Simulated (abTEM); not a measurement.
# High-resolution microscope picture of Cr₃GaN along [001]

Cr₃GaN, cubic, space group Pm3̄m (No. 221); a = 3.836 Å. Simulated picture (abTEM, multislice) for a parallel beam of 300 keV electrons through 19 Å of crystal, with a spherical aberration of −15 µm and a 35 mrad aperture. Underfocus counts as positive. On the right, the intensity at the marked columns in five pictures at separate settings of the focus.

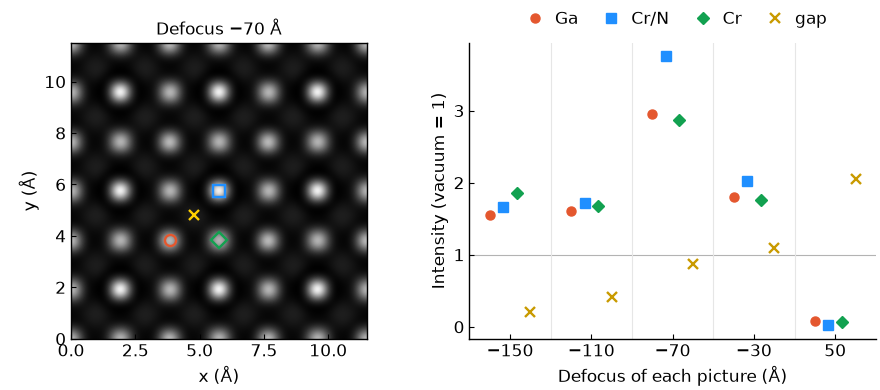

The Cr/N column is dark at a defocus of 50 Å (0.02 of the vacuum level) and bright at −70 Å (3.75). So a spot's brightness alone doesn't tell whether an atom sits there. In the picture shown, the darkest of these places is the gap between the columns (0.88) and the brightest the Cr/N column (3.75). The run says nothing on whether this crystal structure is the stable one.

The run (abTEM, HRTEM image, Cr3GaN) took 4.9 s on 1 thread of Arm Neoverse V1, shared host.
